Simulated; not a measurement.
# MgI2 (model structure): what the settings do to the optical spectrum, part 2 of 2

Aim: to see which settings the spectrum of MgI2 (model structure) depends on, and what each costs. The cell was made here by substitution or stacking, whether or not such a phase is known.

DFT, PBE, plane-wave PAW, default files, scalar-relativistic, independent-particle optical response without local fields.

So far. Step 4 (Functional r2SCAN): The static polarisability goes from 4.32 to 3.71 Å, the least direct gap goes from 3.95 to 4.65 eV, the onset goes from 3.95 to 4.73 eV and the strongest peak goes from 7.44 to 8.11 eV, at 2.0 times the base run's time. Step 5 (Functional PBEsol): The static polarisability goes from 4.32 to 4.41 Å, the least direct gap goes from 3.95 to 3.87 eV, the onset goes from 3.95 to 3.87 eV and the strongest peak goes from 7.44 to 7.41 eV, at about the same cost.

## 7. Uniaxial strain, x +2.0 %

How does the response follow a deformation of the cell?

File input.yaml:

```yaml
crystal:
  lattice:
    - [4.2094821172, 0.0, 0.0]
    - [-2.1047410586, 3.5740376963, 0.0]
    - [0.0, 0.0, 25.86]
  atoms:
    - { symbol: I, position: [0.0, 0.0, 0.4200615671] }
    - { symbol: I, position: [0.6666666667, 0.3333333333, 0.2900562217] }
    - { symbol: I, position: [0.3333333333, 0.6666666667, 0.7099437783] }
    - { symbol: I, position: [0.0, 0.0, 0.5799384329] }
    - { symbol: Mg, position: [0.3333333333, 0.6666666667, 0.3550735191] }
    - { symbol: Mg, position: [0.6666666667, 0.3333333333, 0.6449264809] }
kpoints:
  mp_grid: { grid: [8, 8, 1] }
scf:
  occupations: { method: fixed }
hamiltonian:
  xc: pbe
  pseudopotentials: { kind: paw }
output:
  optics:
    e_range: [0, 10]
    de: 0.05
    sigma: 0.1
    nscf_kmesh: { grid: [10, 10, 1] }
    bands: { spectra_wanted_up_to: 10 }
```

The run is started by

```
$ dft run input.yaml --threads 4 --pin off --max-ram 8192MiB --backend cpu --events-out ev --progress --plain --runs-dir out
```

Numbers of over 12 decimals in the logs are rounded to 6 here.

Output:

```text
[...]
Crystal: 6 atoms, lattice volume = 389.060 Å³
Basis set: ecut = 420 eV, 7511 PW (Γ)
Bands: 53, of which v1, the nominal top of the filled ones, is band 44 counted from 1 (43 counted from 0)
[...]
k-points: 21 of 64
[...]
SCF 1 converged in 9 iterations: F = -33905.602100 eV  dr2 = 5.24e-12
[...]
SCF converged after 9 iterations
Free energy (F): -33905.602100 eV
[...]
Fermi energy:    -0.444988 eV
[...]
(head of the table of spectra)
# eps_inf(xx yy zz) = 3.077402 3.073394 2.875944
# eps_inf_bands = all
# eps_inf_summed_bands(xx yy zz) = 3.018620 3.014748 2.817052
# eps_inf_completed(xx yy zz) = 3.077402 3.073394 2.875944
# k_sum = mesh_cells
# eps2_relative_error = 0.0017
# eps_inf_relative_error = 0.0042
# f_sum_n_eff(xx yy zz) = 33.492818 33.492506 33.478996 of n_electrons = 88.000000
# f_sum_n_eff_momentum_only(xx yy zz) = 26.954354 26.936253 26.877342
# n_bands = 91
# n_bands_set_by = photon_energy
# valid_up_to_ev = 15.270859
# evaluated_top_ev = 92.150000
# all_electron_strengths = true
# band_completion = completed
# lanczos_steps = 9
# wanted_up_to_ev = 10.000000
# change_inside_cells = 0.0011 (estimated)
```

Wall time 94 s (4 threads of Arm Neoverse V2, shared host); peak memory 2 GiB.

This step gave:

```
static polarisability along x                         : 4.275 Å
onset (0.5 % absorbance, or the direct gap if higher) : 3.886 eV
strongest absorbance peak                             : 7.449 eV
peak absorbance                                       : 32.90 %
least direct gap on the mesh                          : 3.853 eV
bands summed                                          : 91
spectra valid up to                                   : 15.27 eV
program's estimate of the k-sum error in Im epsilon   : 0.17 %
electrons in the f-sum                                : 33.49
```

The atoms keep their fractional positions in the strained cell; they aren't relaxed.

The static polarisability goes from 4.32 to 4.28 Å, the least direct gap goes from 3.95 to 3.85 eV, the onset goes from 3.95 to 3.89 eV and the strongest peak hardly moves (7.439 to 7.449 eV), at 1.7 times the base run's time.

## 8. Functional LDA

Another local or semilocal functional on the same cell shows how much of the result is the choice of functional.

This step: DFT, LDA, plane-wave PAW, default files, scalar-relativistic, independent-particle optical response without local fields.

Edit input.yaml of step 7 so:

```diff
@@ -2,4 +2,4 @@
   lattice:
-    - [4.2094821172, 0.0, 0.0]
-    - [-2.1047410586, 3.5740376963, 0.0]
+    - [4.1269432522, 0.0, 0.0]
+    - [-2.0634716261, 3.5740376963, 0.0]
     - [0.0, 0.0, 25.86]
@@ -17,3 +17,3 @@
 hamiltonian:
-  xc: pbe
+  xc: lda
   pseudopotentials: { kind: paw }
@@ -24,3 +24,3 @@
     sigma: 0.1
-    nscf_kmesh: { grid: [10, 10, 1] }
+    nscf_kmesh: { grid: [12, 12, 1] }
     bands: { spectra_wanted_up_to: 10 }
```

Output:

```text
[...]
Crystal: 6 atoms, lattice volume = 381.431 Å³
Basis set: ecut = 420 eV, 7371 PW (Γ)
Bands: 53, of which v1, the nominal top of the filled ones, is band 44 counted from 1 (43 counted from 0)
[...]
k-points: 10 of 64
[...]
SCF 1 converged in 10 iterations: F = -33232.880747 eV  dr2 = 8.40e-12
[...]
SCF converged after 10 iterations
Free energy (F): -33232.880747 eV
[...]
Fermi energy:    -0.541091 eV
[...]
(head of the table of spectra)
# eps_inf(xx yy zz) = 3.192828 3.192828 2.959225
# eps_inf_bands = all
# eps_inf_summed_bands(xx yy zz) = 3.132153 3.132153 2.898410
# eps_inf_completed(xx yy zz) = 3.192828 3.192828 2.959225
# k_sum = mesh_cells
# eps2_relative_error = 0.0013
# eps_inf_relative_error = 0.0041
# f_sum_n_eff(xx yy zz) = 33.471328 33.471328 33.485076 of n_electrons = 88.000000
# f_sum_n_eff_momentum_only(xx yy zz) = 26.932661 26.932661 26.886109
# n_bands = 90
# n_bands_set_by = photon_energy
# valid_up_to_ev = 15.050849
# evaluated_top_ev = 91.250000
# all_electron_strengths = true
# band_completion = completed
# lanczos_steps = 9
# wanted_up_to_ev = 10.000000
# change_inside_cells = 0.0007 (estimated)
```

The job ended after 57 s (4 threads; peak memory 1.5 GiB).

This step gave:

| Property | Result |
| --- | --- |
| static polarisability along x | 4.513 Å |
| onset (0.5 % absorbance, or the direct gap if higher) | 3.707 eV |
| strongest absorbance peak | 7.381 eV |
| peak absorbance | 33.20 % |
| least direct gap on the mesh | 3.707 eV |
| bands summed | 90 |
| spectra valid up to | 15.05 eV |
| program's estimate of the k-sum error in Im epsilon | 0.13 % |
| electrons in the f-sum | 33.47 |

The runs together. Absorbance of the free sheet against photon energy; read off at these points:

```csv
photon energy (eV),base run (%),functional LDA (%)
3.0,0,0
4.0,1.49,2.62
5.0,18.9,21.0
5.4,26.8,24.5
6.0,27.4,25.2
7.0,32.1,30.3
7.4,32.4,33.1
8.0,27.6,26.9
9.0,14.6,13.8
10.0,13.0,12.5
```

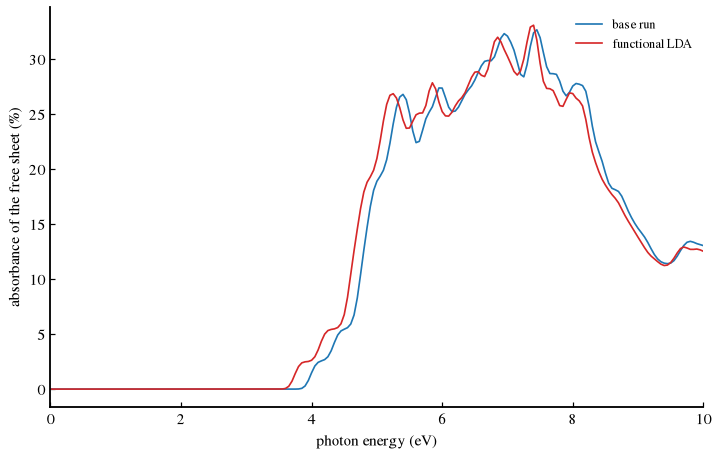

Absorbance of the free sheet against photon energy.

The static polarisability goes from 4.32 to 4.51 Å, the least direct gap goes from 3.95 to 3.71 eV, the onset goes from 3.95 to 3.71 eV and the strongest peak goes from 7.44 to 7.38 eV, at about the same cost.

## 9. Runs side by side

Missteps, static runs and runs along another axis are left out of this table.

Times are for 4 threads of Arm Neoverse V2, shared host. The series side by side:

```csv
no.,run,static polarisability along x (Å),"onset (0.5 % absorbance, or the direct gap if higher) (eV)",least direct gap on the mesh (eV),strongest absorbance peak (eV),time,memory (GiB)
1,spectrum,4.316,3.954,3.954,7.439,56 s,1.5
2,functional r2SCAN,3.708,4.733,4.649,8.110,1.9 min,2.2
3,functional PBEsol,4.412,3.874,3.874,7.406,55 s,1.5
4,"uniaxial strain, x +2.0 %",4.275,3.886,3.853,7.449,94 s,2.0
5,functional LDA,4.513,3.707,3.707,7.381,57 s,1.5
```

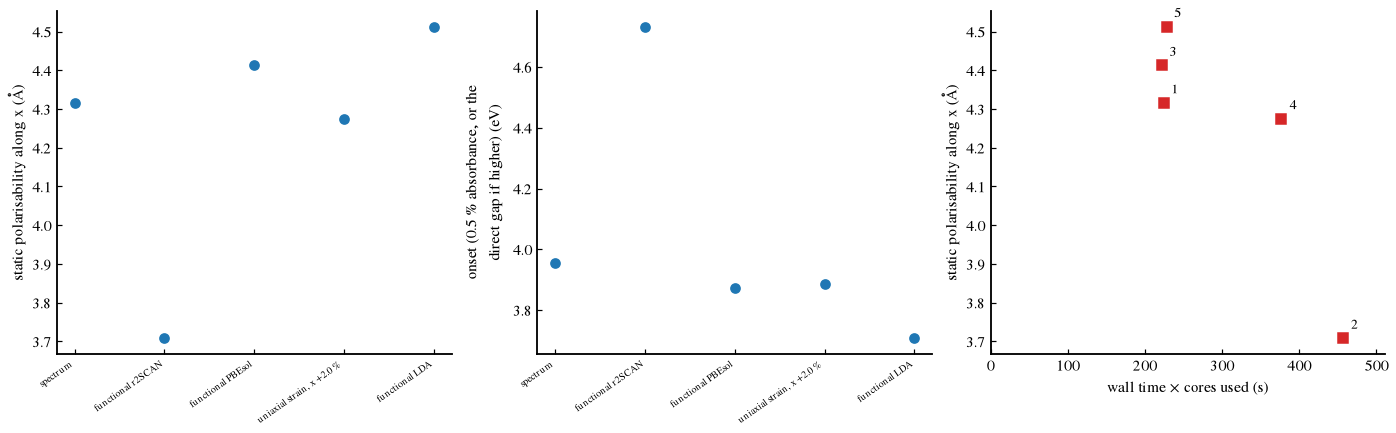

The series as plots; the last panel sets the first result against cost, with the runs numbered as in the table.

## 10. Outcome

| Property | Result |
| --- | --- |
| static polarisability along x | 4.32 Å |
| onset (0.5 % absorbance, or the direct gap if higher) | 3.95 eV |
| strongest absorbance peak | 7.44 eV |
| peak absorbance | 32.7 % |

**Reading.** The static polarisability, missteps apart, moves most in “functional r2SCAN” (-14 %), “functional LDA” (+5 %) and “functional PBEsol” (+2 %). It changes by under 1 % in “uniaxial strain, x +2.0 %”. In the base run the highest peak of the absorbance is 32.7 % of normally incident light, at 7.44 eV (E ∥ x, up to 10 eV). Across the runs of step 9 the static polarisability along x runs from 3.71 Å (functional r2SCAN) to 4.51 Å (functional LDA), while the wall time spans a factor of 2.1. Excitons and phonon-assisted transitions are missing, and so are local fields; PBE gaps are as a rule too small, which pulls the onset down and the polarisability up. In the base run ε includes the program's bounded estimate of what the bands above those summed add. Spin-orbit coupling is left out although heavy atoms are present. In the base run the cell is 25.9 Å high, and the in-plane polarisability is (ε − 1) times that height over 4π; a run in another cell uses its own height.

[Logs are printed without paths, hosts, clocks, repeated set-up lines and the standing remarks that a program may print on its own settings, such as how far it seeks lower states.]

[Hosts, paths, dates, database ids (printed as entryN), source tags and the programs' standing remarks are cut or masked in the printed files.]
